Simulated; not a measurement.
**BrFH2NOSi (doublet): density, localisation and related maps**

```xyz
7

Br   -2.1279    1.9645   -0.8296
F     0.1234    0.6424    0.8562
N    -2.4182   -0.5680    0.9661
O    -0.5954   -0.8525   -1.1171
Si   -1.1672    0.1690    0.0208
H    -2.5069   -0.2190    1.9277
H    -1.2374   -1.3946   -1.5858
```

Geometry: PBE0-D3(BJ)/def2-SVP.

Level of theory: isolated molecule in a Gaussian basis; Kohn-Sham density functional theory, functional PBE0.

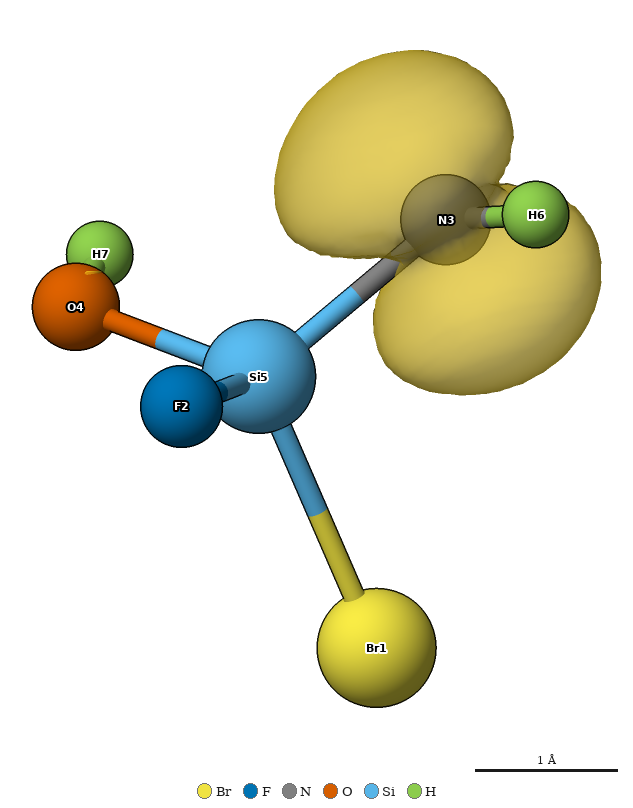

Figure 1. Isosurfaces of the spin density at +0.04 (yellow) and −0.04 e/Å³ (cyan), seen at a tilt.

### Describe the spin distribution.

The unpaired spin (1 electron) lies mostly on N3 (about 0.8) and Si5 (about 0.1), in electrons by Hirshfeld's partition.

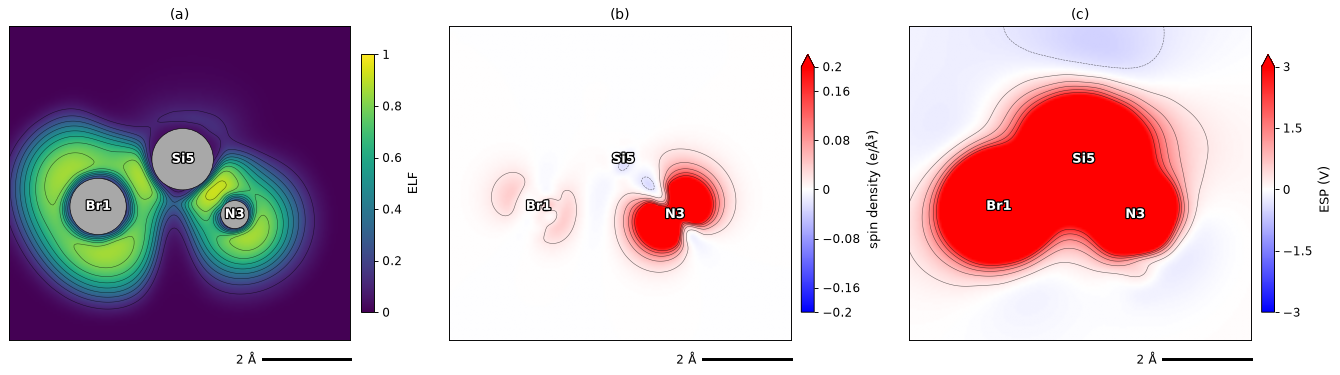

Figure 2. (a) ELF; (b) spin density; (c) electrostatic potential on the plane of atoms Br1, Si5 and N3. Grey discs cover the atomic cores in the ELF map.

### Read the bonding off the picture.

The plane passes through Br, N and Si nuclei.
Si–N (1.73 Å): the ELF peaks at about 0.90 between the atoms (a polar covalent bond).
Si–Br (2.21 Å): the ELF peaks at about 0.85 between the atoms (a shared but strongly polarised pair).
The ELF also peaks beside Br1, away from the bonds: non-bonding electrons, paired or unpaired.

In this plane, outside the dense part of the molecule, the potential is most negative (−0.5 V) near O4, which lies off the plane.

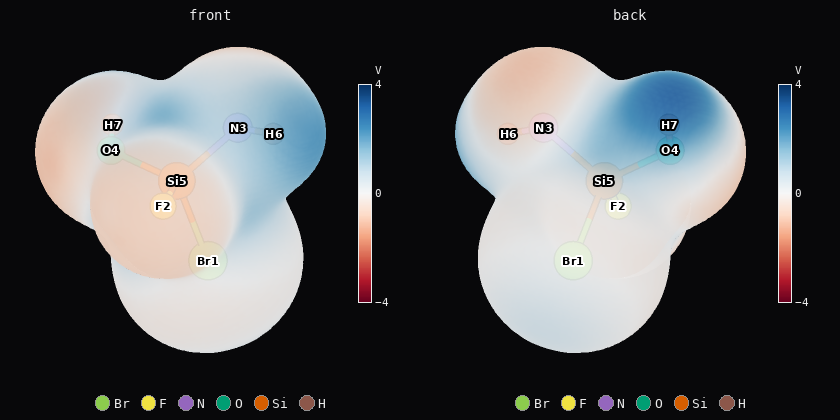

Figure 3. The molecular electrostatic potential painted on the density surface at 0.002 e/bohr³, seen from the front and from behind; red is negative and blue positive.

### Describe the electrostatic potential map.

The most negative region (about −1.0 V) lies over N3 and O4, the most positive (about +3.1 V) over H7. Br1 shows a σ-hole: about +0.6 V at the tip opposite its bond, against about −0.1 V on its flanks.

### What dipole moment does the calculation give?

Its dipole moment is 1.47 D.

Cost: the run behind this (7 atoms in its input) took 23 s (wall time) on 2 threads of Arm Neoverse V2. Launch command: `dft run input.yaml --threads 2 --pin off --max-ram 4350MiB --events-out events.jsonl --progress --plain --runs-dir runs`. The host was shared with other jobs. The program was a development build.
